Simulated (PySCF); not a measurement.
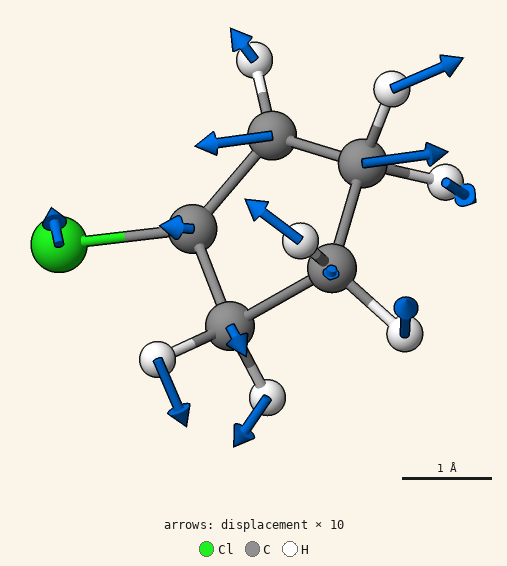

This is a relaxation of C5H7Cl. The starting structure is drawn; blue arrows show the displacements, magnified 10 times. The two geometries are superimposed by the best rigid fit.

A ball-and-stick model, seen at a tilt.

The start comes from MMFF94s. Its atoms were then displaced at random by about 0.03 Å.

Level of theory: PySCF 2.14.0, density-fitted response routines, PBE0-D3(BJ)/def2-SVP geometry optimisation, gas phase. 

### What did the optimiser do to the structure, and how much energy did it gain?

The largest move after the best rigid fit is that of a C atom, 0.10 Å. By element the largest moves are C 0.10 Å, H 0.10 Å, Cl 0.06 Å. Among the contacts that change: C–C 1.393 → 1.502 Å, C–H 1.038 → 1.102 Å, C–C 1.485 → 1.541 Å, C–C 1.381 → 1.337 Å. Bond angles that change, for instance: C–C–C 111.6° → 103.2°, C–C–H 132.9° → 124.8°, H–C–H 100.8° → 106.1°. The energy falls by 15.7 kcal/mol in 6 geometry steps. The run took 33 s on 1 thread of Arm Neoverse V2, on a shared host.
